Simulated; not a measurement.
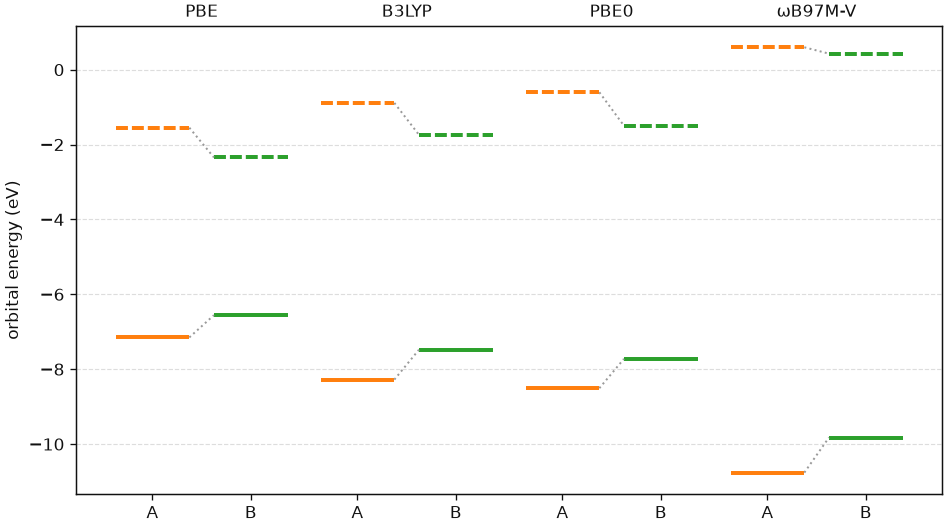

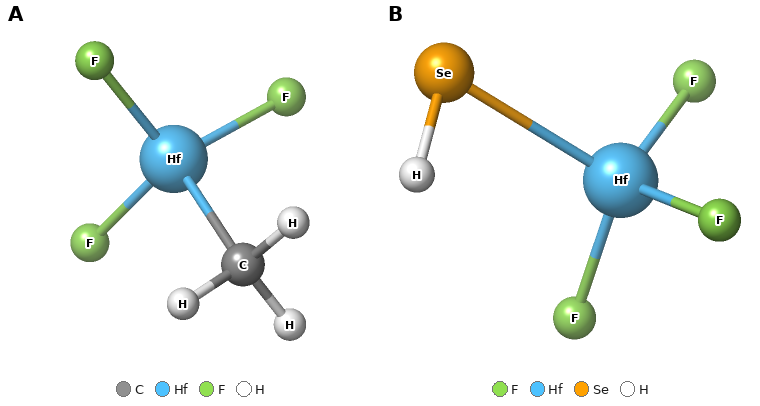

One change: A, CH₃F₃Hf (SMILES [CH3][Hf]([F])([F])[F]), becomes B, HfHSeF₃ (SMILES [F][Hf]([F])([F])[SeH]). CH₃ on Hf is replaced by SeH. HOMO (solid) and LUMO (dashed) computed in def2-TZVPP at PBE0-D4/def2-TZVP geometries, both minima by their frequencies, gas phase. Empty levels above zero depend strongly on the basis.

Question: What does the change do to HOMO and LUMO?

Answer: PBE: the HOMO rises by 0.59 eV, the LUMO falls by 0.79 eV, and the separation goes from 5.60 to 4.21 eV. B3LYP: the HOMO rises by 0.80 eV, the LUMO falls by 0.85 eV, and the separation goes from 7.39 to 5.74 eV. PBE0: the HOMO rises by 0.78 eV, the LUMO falls by 0.89 eV, and the separation goes from 7.90 to 6.23 eV. ωB97M-V: the HOMO rises by 0.94 eV, the LUMO falls by 0.17 eV, and the separation goes from 11.36 to 10.25 eV.

Question: Do the functionals agree on the effect?

Answer: They agree on the direction for both levels; the HOMO shift lies between 0.59 and 0.94 eV and the LUMO shift between −0.89 and −0.17 eV, while the separations themselves differ by up to 6.0 eV between functionals.

Known limits of this run: core potentials past krypton; spin-orbit coupling is left out, and with Hf it can shift these values.
